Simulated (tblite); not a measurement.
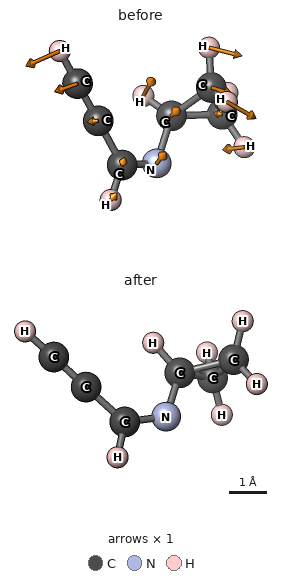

The structure of C6H7N before (top) and after (bottom) a relaxation, at one scale. The orange arrows give the displacements, at their true length.

Style: ball-and-stick. Shown at a tilt.

Method: GFN2-xTB geometry optimisation, gas phase in tblite 0.8.0. 

Summarise the run.

Answer. The atom that moves furthest after the best rigid fit is an H atom (1.22 Å). Largest moves by element: H 1.22 Å, C 0.80 Å, N 0.67 Å. Near-neighbour distances that change, for instance: C–N 1.474 → 1.397 Å, C–N 1.302 → 1.266 Å, C–C 1.490 → 1.510 Å, C–C 1.216 → 1.202 Å. Bond angles that change, for instance: C–C–N 119.4° → 127.7°, N–C–H 121.3° → 116.8°, C–C–H 119.3° → 115.5°. Among other motions, torsion angles change about C–N by about 60°. Over 95 geometry steps the energy falls by 0.342 eV.
